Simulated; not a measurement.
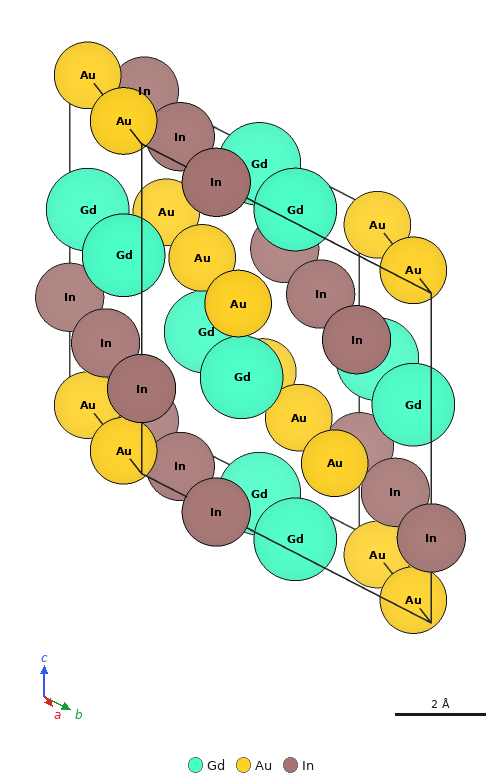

**Figure 1.** The structure (spheres-only view of the cell of the calculation, seen slightly off an axis).

Run report: GdInAu, single-point calculation (part 1 of 2)

The run: single-point calculation of GdInAu (P-62m, 18 atoms in the cell). Method and program: DFT PBEsol, scalar-relativistic, plane waves, PAW, spin-polarised.

The structure was built on a prototype by a generator; it need not be a known phase. It belongs to a series of runs on one base structure; here: all 6 sites taken by Gd. Figures and captions count atoms from 1; the log counts them from 0 in places.

**Input file**
```yaml
crystal:
  lattice:
    - [0.0, 0.0, 8.022498979]
    - [7.6570180995, 0.0, 0.0]
    - [-3.8285090497, 6.6311721914, 0.0]
  atoms:
    - { symbol: Gd, position: [0.25, 0.5927349121, 0.0], spin: 7.66 }
    - { symbol: Gd, position: [0.75, 0.5927349121, 0.0], spin: 7.66 }
    - { symbol: Gd, position: [0.25, 0.0, 0.5927349121], spin: 7.66 }
    - { symbol: Gd, position: [0.75, 0.0, 0.5927349121], spin: 7.66 }
    - { symbol: Gd, position: [0.25, 0.4072650879, 0.4072650879], spin: 7.66 }
    - { symbol: Gd, position: [0.75, 0.4072650879, 0.4072650879], spin: 7.66 }
    - { symbol: Au, position: [0.5, 0.3333333333, 0.6666666667] }
    - { symbol: Au, position: [0.0, 0.3333333333, 0.6666666667] }
    - { symbol: Au, position: [0.0, 0.6666666667, 0.3333333333] }
    - { symbol: Au, position: [0.5, 0.6666666667, 0.3333333333] }
    - { symbol: Au, position: [0.25, 0.0, 0.0] }
    - { symbol: Au, position: [0.75, 0.0, 0.0] }
    - { symbol: In, position: [0.0, 0.2578665574, 0.0] }
    - { symbol: In, position: [0.5, 0.2578665574, 0.0] }
    - { symbol: In, position: [0.5, 0.0, 0.2578665574] }
    - { symbol: In, position: [0.0, 0.0, 0.2578665574] }
    - { symbol: In, position: [0.0, 0.7421334426, 0.7421334426] }
    - { symbol: In, position: [0.5, 0.7421334426, 0.7421334426] }
basis:
  ecutwfc: 420
kpoints:
  mp_grid: { grid: [4, 3, 3] }
hamiltonian:
  xc: pbesol
scf:
  occupations: { method: gaussian, width: 0.05 }
  lower_state_search: "off"
output:
  forces: true
  stress: true
  eigenvalues: true
  populations: true
magnetization:
  spin_polarized: true
```

Launched with:
```bash
dft run input.yaml --threads 8 --pin off --max-ram 14336MiB --backend cpu --events-out ev --progress --plain --runs-dir out
```

**What the program printed**
```
Gd: projections on atomic orbitals take those of the free atom [Kr 4d10] 4f7 5s2 5p6 5d1 6s2, of charge +0.00 (hamiltonian.pseudopotentials.projection_atoms); the dataset's partial waves leave at most 2.5e-4 of an orbital's norm unspanned inside its sphere
Engine: dft, aarch64-unknown-linux-gnu
Pseudopotentials: kind: paw
Pseudopotential: Gd, paw, valence charge 18, recommended cutoff 420 eV (normal), Gd.paw
Pseudopotential: Au, paw, valence charge 19, recommended cutoff 420 eV (normal), Au.paw
Pseudopotential: In, paw, valence charge 13, recommended cutoff 420 eV (normal), In.paw
Functional definition: PBEsol
  exchange = pbesol_x
  correlation = pbesol_c
Crystal: 18 atoms, lattice volume = 407.342 Å³
Basis set: ecut = 420 eV, 7977 PW (Γ), exchange–correlation on 108×108×108 points (8 copies of the dense FFT grid, shifted against one another)
Bands: 208, of which v1, the nominal top of the filled ones, is band 150 counted from 1 (149 counted from 0)
Symmetry: 24 space group operations
Space group: P-62m (ITA 189), of the structure as read, at distance tolerance 7.4e-5 Å
Magnetic group: BNS 189.221 (UNI 1451), of the structure as read, at distance tolerance 7.4e-5 Å
k-points: 9 of 36 (time reversal used)
Non-local potential: Gd, projectors of the file, l = 0: 3, l = 1: 2, l = 2: 2, l = 3: 3
Non-local potential: Au, projectors of the file, l = 0: 3, l = 1: 2, l = 2: 2, l = 3: 1
Non-local potential: In, projectors of the file, l = 0: 2, l = 1: 2, l = 2: 2, l = 3: 2
PAW form: soft (Blöchl's): semilocal exchange-correlation on the pseudo side does not see the compensation charge
PAW frozen core: Gd, regenerated for the run's functional, and the local potential with it (the file was generated under x = pbe(κ = 0.804, μ = 0.2195149727645171), c = pbe(β = 0.06672455060314922))
PAW frozen core: Au, regenerated for the run's functional, and the local potential with it (the file was generated under x = pbe(κ = 0.804, μ = 0.2195149727645171), c = pbe(β = 0.06672455060314922))
PAW frozen core: In, regenerated for the run's functional, and the local potential with it (the file was generated under x = pbe(κ = 0.804, μ = 0.2195149727645171), c = pbe(β = 0.06672455060314922))
PAW one-centre angular grid: Gd, 590 points (default); XC on 64 Gauss nodes
PAW one-centre angular grid: Au, 590 points (default); XC on 64 Gauss nodes
PAW one-centre angular grid: In, 590 points (default); XC on 64 Gauss nodes
Initial density: superposition of atomic densities (chi_scale 0.1, normalization cell, long waves kept (reshape's long-wave potential 0.02 eV rms))
Starting moments: Σ|m| = 45.96 μB on 6 of 18 sites
Initial wavefunctions: pseudopotential atomic-orbital guess
Functional: x = pbesol(κ = 0.804, μ = 0.12345679012345678), c = pbesol(β = 0.046)
SCF iter   1: F=—  HF=-166792.115244 eV  |F-HF|=—  |Δ(HF+E_count)|=         —  Δρ=6.31e-1 (↑2.77e-1 ↓6.31e-1)  dr2=4.90e3  dr2_m=1.84e2  M=7.496 μB ∫|m|=8.225 μB  β_m=0.02  ethr=3.10e-3  ⟨swp⟩=6.0  Hψ=12612  notcnv=0  defer=13
Mixer restart at iter 1: flushing history
preconditioner: auto → Kerker (q_TF=auto, 2.593 Å⁻¹)  [metal: Δε(μ)=0.015 eV  Ē_g=12.009 eV  σ=0.050 eV  W_gap=0.16  n_scr=120 (ndim 8)  ℏωp=28.5 eV  f_vac=0.000  D(μ)=17.39/eV (n_scr^D=144)]
spin=Collinear: Kerker preconditioning applied to the charge; magnetization (m = ρ↑ − ρ↓) channel mixes plain (no charge-response kernel on spin).
SCF iter   2: F=—  HF=-166692.092200 eV  |F-HF|=—  |Δ(HF+E_count)|=    1.00e2  Δρ=5.86e-1 (↑2.57e-1 ↓5.86e-1)  dr2=4.24e3  dr2_m=1.61e2  M=7.402 μB ∫|m|=7.843 μB  β_m=0.03  ethr=3.10e-3  ⟨swp⟩=3.0  Hψ=7177  notcnv=0  defer=607
Mixer restart at iter 2: flushing history
SCF iter   3: F=—  HF=-166620.649316 eV  |F-HF|=—  |Δ(HF+E_count)|=    7.14e1  Δρ=1.97e-1 (↑1.97e-1 ↓1.86e-1)  dr2=1.04e3  dr2_m=1.66e1  M=30.502 μB ∫|m|=31.068 μB  β_m=0.08  ethr=3.10e-3  ⟨swp⟩=3.0  Hψ=6767  notcnv=0  defer=614
Mixer restart at iter 3: flushing history
SCF iter   4: F=—  HF=-166597.285698 eV  |F-HF|=—  |Δ(HF+E_count)|=    2.34e1  Δρ=2.09e-1 (↑1.49e-1 ↓2.09e-1)  dr2=1.68e2  dr2_m=9.91e1  M=44.309 μB ∫|m|=46.116 μB  β_m=0.19  ethr=3.10e-3  ⟨swp⟩=3.7  Hψ=6862  notcnv=0  defer=613
Mixer restart at iter 4: flushing history
SCF iter   5: F=—  HF=-166588.219506 eV  |F-HF|=—  |Δ(HF+E_count)|=    9.07e0  Δρ=1.73e-1 (↑1.24e-1 ↓1.73e-1)  dr2=1.31e2  dr2_m=6.66e1  M=44.046 μB ∫|m|=45.327 μB  β_m=0.33  ethr=3.10e-3  ⟨swp⟩=3.4  Hψ=5564  notcnv=0  defer=560
Mixer restart at iter 5: flushing history
SCF iter   6: F=—  HF=-166576.088501 eV  |F-HF|=—  |Δ(HF+E_count)|=    1.21e1  Δρ=1.15e-1 (↑8.82e-2 ↓1.15e-1)  dr2=8.58e1  dr2_m=2.85e1  M=42.776 μB ∫|m|=43.579 μB  β_m=0.78  ethr=3.10e-3  ⟨swp⟩=2.9  Hψ=6317  notcnv=0  defer=560
Mixer restart at iter 6: flushing history
SCF iter   7: F=—  HF=-166561.388886 eV  |F-HF|=—  |Δ(HF+E_count)|=    1.47e1  Δρ=3.45e-2 (↑3.29e-2 ↓3.45e-2)  dr2=3.52e1  dr2_m=9.46e-1  M=40.747 μB ∫|m|=41.103 μB  β_m=0.30  ethr=3.10e-3  ⟨swp⟩=2.9  Hψ=7442  notcnv=0  defer=554
Mixer restart at iter 7: flushing history
spin-set hold released at iteration 7 (site moments contracting): the magnetisation degrees of freedom join the quasi-Newton model from the next iteration; the mixer history was flushed
SCF iter   8: F=—  HF=-166567.766461 eV  |F-HF|=—  |Δ(HF+E_count)|=    6.38e0  Δρ=5.25e-2 (↑1.83e-2 ↓5.25e-2)  dr2=8.67e0  dr2_m=3.73e0  M=43.312 μB ∫|m|=43.632 μB  β_m=0.65  ethr=3.10e-3  ⟨swp⟩=2.9  Hψ=5282  notcnv=0  defer=567
SCF iter   9: F=—  HF=-166579.868736 eV  |F-HF|=—  |Δ(HF+E_count)|=    1.21e1  Δρ=1.22e-1 (↑2.02e-2 ↓1.22e-1)  dr2=8.79e1  dr2_m=1.07e1  M=34.738 μB ∫|m|=34.908 μB  β_m=0.53  ethr=2.89e-3  ⟨swp⟩=3.7  Hψ=7998  notcnv=0  defer=566
SCF iter  10: F=—  HF=-166578.889103 eV  |F-HF|=—  |Δ(HF+E_count)|=   9.80e-1  Δρ=3.63e-2 (↑6.01e-3 ↓3.63e-2)  dr2=6.08e0  dr2_m=9.46e-1  M=43.187 μB ∫|m|=43.454 μB  β_m=0.51  ethr=2.89e-3  ⟨swp⟩=4.0  Hψ=9303  notcnv=0  defer=558
SCF iter  11: F=—  HF=-166578.234299 eV  |F-HF|=—  |Δ(HF+E_count)|=   6.55e-1  Δρ=3.11e-2 (↑3.21e-3 ↓3.11e-2)  dr2=4.13e0  dr2_m=8.30e-1  M=43.172 μB ∫|m|=43.411 μB  β_m=0.75  ethr=2.03e-3  ⟨swp⟩=2.8  Hψ=5159  notcnv=0  defer=550
SCF iter  12: F=—  HF=-166577.882566 eV  |F-HF|=—  |Δ(HF+E_count)|=   3.52e-1  Δρ=2.06e-2 (↑3.04e-3 ↓2.06e-2)  dr2=2.36e0  dr2_m=3.21e-1  M=43.147 μB ∫|m|=43.353 μB  β_m=0.65  ethr=1.38e-3  ⟨swp⟩=1.8  Hψ=3900  notcnv=0  defer=551
SCF iter  13: F=—  HF=-166577.547361 eV  |F-HF|=—  |Δ(HF+E_count)|=   3.35e-1  Δρ=1.82e-2 (↑1.68e-3 ↓1.82e-2)  dr2=1.50e0  dr2_m=3.08e-1  M=43.147 μB ∫|m|=43.343 μB  β_m=0.44  ethr=7.87e-4  ⟨swp⟩=2.4  Hψ=4640  notcnv=0  defer=551
SCF iter  14: F=—  HF=-166577.254634 eV  |F-HF|=—  |Δ(HF+E_count)|=   2.93e-1  Δρ=1.10e-2 (↑1.04e-3 ↓1.10e-2)  dr2=4.95e-1  dr2_m=1.21e-1  M=43.137 μB ∫|m|=43.302 μB  β_m=0.39  ethr=5.00e-4  ⟨swp⟩=3.2  Hψ=4883  notcnv=0  defer=551
SCF iter  15: F=—  HF=-166577.188679 eV  |F-HF|=—  |Δ(HF+E_count)|=   6.60e-2  Δρ=6.49e-3 (↑6.69e-4 ↓6.49e-3)  dr2=1.87e-1  dr2_m=4.04e-2  M=43.129 μB ∫|m|=43.272 μB  β_m=0.29  ethr=1.65e-4  ⟨swp⟩=1.9  Hψ=4573  notcnv=0  defer=549
SCF iter  16: F=—  HF=-166577.152458 eV  |F-HF|=—  |Δ(HF+E_count)|=   3.62e-2  Δρ=3.14e-4 (↑2.80e-4 ↓3.14e-4)  dr2=1.27e-3  dr2_m=1.15e-4  M=43.102 μB ∫|m|=43.210 μB  β_m=0.65  ethr=6.23e-5  ⟨swp⟩=2.4  Hψ=6078  notcnv=0  defer=549
SCF iter  17: F=—  HF=-166577.152790 eV  |F-HF|=—  |Δ(HF+E_count)|=   3.32e-4  Δρ=1.27e-4 (↑1.23e-4 ↓1.27e-4)  dr2=2.15e-4  dr2_m=2.48e-5  M=43.108 μB ∫|m|=43.216 μB  β_m=0.82  ethr=4.24e-7  ⟨swp⟩=2.4  Hψ=5935  notcnv=0  defer=548
SCF iter  18: F=—  HF=-166577.152888 eV  |F-HF|=—  |Δ(HF+E_count)|=   9.81e-5  Δρ=1.30e-4 (↑2.96e-5 ↓1.30e-4)  dr2=1.20e-4  dr2_m=1.14e-5  M=43.115 μB ∫|m|=43.226 μB  β_m=0.87  ethr=7.16e-8  ⟨swp⟩=2.0  Hψ=5448  notcnv=0  defer=548
SCF iter  19: F=—  HF=-166577.152847 eV  |F-HF|=—  |Δ(HF+E_count)|=   4.15e-5  Δρ=4.34e-5 (↑1.13e-5 ↓4.34e-5)  dr2=7.24e-6  dr2_m=2.33e-6  M=43.114 μB ∫|m|=43.225 μB  β_m=0.91  ethr=3.99e-8  ⟨swp⟩=2.0  Hψ=5339  notcnv=0  defer=548
SCF iter  20: F=—  HF=-166577.153017 eV  |F-HF|=—  |Δ(HF+E_count)|=   1.71e-4  Δρ=2.11e-5 (↑2.87e-6 ↓2.11e-5)  dr2=2.23e-6  dr2_m=3.67e-7  M=43.114 μB ∫|m|=43.225 μB  β_m=0.95  ethr=2.41e-9  ⟨swp⟩=1.8  Hψ=3965  notcnv=0  defer=548
SCF iter  21: F=—  HF=-166577.153017 eV  |F-HF|=—  |Δ(HF+E_count)|=   3.62e-7  Δρ=6.30e-6 (↑1.00e-6 ↓6.30e-6)  dr2=2.10e-7  dr2_m=3.39e-8  M=43.114 μB ∫|m|=43.225 μB  β_m=0.96  ethr=7.43e-10  ⟨swp⟩=2.0  Hψ=5398  notcnv=0  defer=548
SCF iter  22: F=-166577.153017 eV  HF=-166577.153017 eV  |F-HF|=6.08e-9  |Δ(HF+E_count)|=   4.55e-8  Δρ=1.27e-6 (↑3.01e-7 ↓1.27e-6)  dr2=8.88e-9  dr2_m=1.35e-9  M=43.114 μB ∫|m|=43.225 μB  ethr=3.33e-11  ⟨swp⟩=11.9  Hψ=17997  notcnv=0
SCF 1 converged in 22 iterations: F = -166577.153017 eV  dr2 = 8.88e-9
  greatest PAW one-centre occupation: 1.001 electrons in one spin orbital (limit 2), on the Au atom at site 9 (counted from 0), in its partial waves of l = 0
```

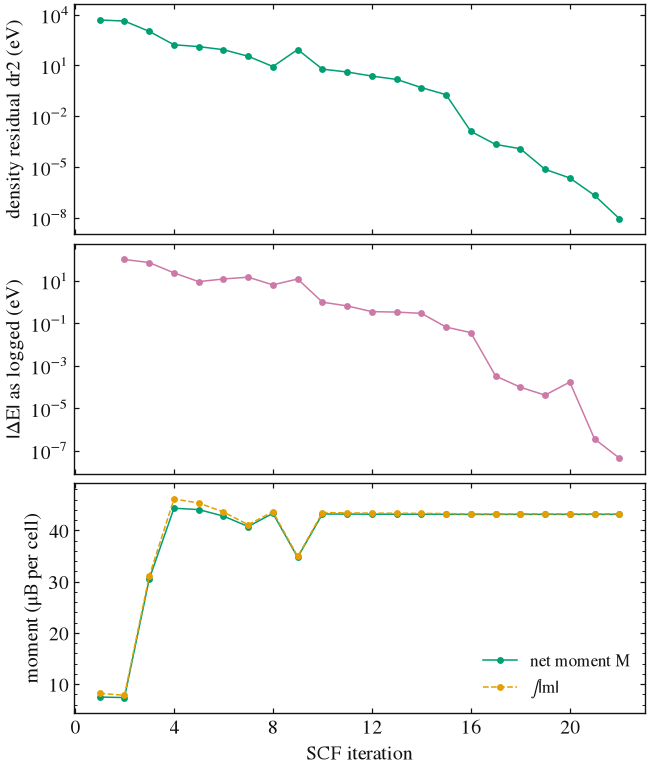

**Figure 2.** Convergence of the self-consistent field: density residual dr2, size of the energy change and magnetic moment against the SCF iteration. The residual comes down, with one marked jump up, by a factor of about 10, at step 9. The net moment goes from 7.5 to 43.1 μB per cell.

```
SCF converged after 22 iterations
Magnetization: 43.1144 μB (171.5572 up, 128.4428 down)
Absolute magnetization: 43.2251 μB (∫|ρ↑−ρ↓|, with the PAW one-centre terms)
Spin contamination: 0.0890 ħ² per cell (⟨S²⟩ above its minimum at these occupations)
Per-site moments (μB) at R_I (Å): [(6.97447719137471, 1.2655457863874462), (6.9744771913747075, 1.2655457863874462), (6.974477191374712, 1.2655457863874462), (6.974477191374709, 1.2655457863874462), (6.974477191374701, 1.2655457863874466), (6.9744771913747, 1.2655457863874464), (0.019741566588898824, 1.190061992928363), (0.01974156658889904, 1.190061992928363), (0.01974156658889681, 1.190061992928363), (0.01974156658889701, 1.190061992928363), (0.009178713964597051, 1.160961227359024), (0.009178713964597145, 1.160961227359024), (0.00024518220112476456, 1.160961227359024), (0.00024518220112528926, 1.1609612273590242), (0.00024518220112411724, 1.160961227359024), (0.0002451822011237828, 1.160961227359024), (0.0002451822011226507, 1.160961227359024), (0.0002451822011229984, 1.160961227359024)]
Free energy (F): -166577.153017 eV
Harris-Foulkes:  -166577.153017 eV  (|F-HF|=6.08e-9)
Internal energy: -166577.144253 eV  (E = F + TS)
E sigma→0 (E₀):  -166577.148635 eV
Entropy (-TS):   -0.008764 eV (-0.487 meV/atom)
Fermi energy:    15.312068 eV
--- Per-component energies (eV) ---
  E_band       = -1545.492626
  E_kinetic    = 7511.341365
  E_local      = -30057.569209  (includes V_loc(G=0)·N_el)
  E_nonlocal   = 4414.418134
  E_hartree    = 12496.881496
  E_xc         = -4043.043355
  E_vxc        = -3778.752262  (∫ρ·V_xc dr)
  E_paw        = -119975.358495  (= ΣΔE_a)
  E_vpaw       = -4628.714081  (= ΣTr[D̂ρ^β])
  E_aug_tail   = 0.008391  (compensation charges beyond the density's cutoff)
  E_ewald      = -36931.061894
  E_core_change = 7.239314  (= ΣΔE_core)
  E_smearing   = -0.008764  (= −TS)
  E_closure    = 0.000000  (closes the sum)
  Σ components = -166577.153017   (vs F -166577.153017, Δ=0.00e0)
--- Forces (eV/Å), atoms counted from 1 ---
  atom   1  Gd    -0.00457340     0.00000000     0.00000000
  atom   2  Gd    -0.00457340     0.00000000    -0.00000000
  atom   3  Gd     0.00228670    -0.00396068    -0.00000000
  atom   4  Gd     0.00228670    -0.00396068     0.00000000
  atom   5  Gd     0.00228670     0.00396068     0.00000000
  atom   6  Gd     0.00228670     0.00396068     0.00000000
  atom   7  Au     0.00000000    -0.00000000     0.00000000
  atom   8  Au     0.00000000    -0.00000000     0.00000000
  atom   9  Au     0.00000000    -0.00000000     0.00000000
  atom  10  Au     0.00000000    -0.00000000    -0.00000000
  atom  11  Au    -0.00000000     0.00000000     0.00000000
  atom  12  Au    -0.00000000     0.00000000     0.00000000
  atom  13  In    -0.00673228     0.00000000    -0.00000000
  atom  14  In    -0.00673228     0.00000000    -0.00000000
  atom  15  In     0.00336614    -0.00583032     0.00000000
  atom  16  In     0.00336614    -0.00583032     0.00000000
  atom  17  In     0.00336614     0.00583032     0.00000000
  atom  18  In     0.00336614     0.00583032    -0.00000000
  max |Σ_I F_I| component: 3.38e-17 eV/Å
--- Stress (GPa, compression-positive) ---
       -0.092086       0.000000      -0.000000
        0.000000      -0.092086       0.000000
        0.000000       0.000000       0.089362
  P = ⅓ Tr σ = -0.0316 GPa (-0.316 kbar)
--- Band table (eV; the first three rows and the last of 18) ---
```

Run time: the PBEsol single point behind this (18 atoms in its input) took 90 s (wall time) on 8 threads of Arm Neoverse V1, with a peak memory of 3.4 GiB. The host was shared, so the time is rough. The program was a development build.
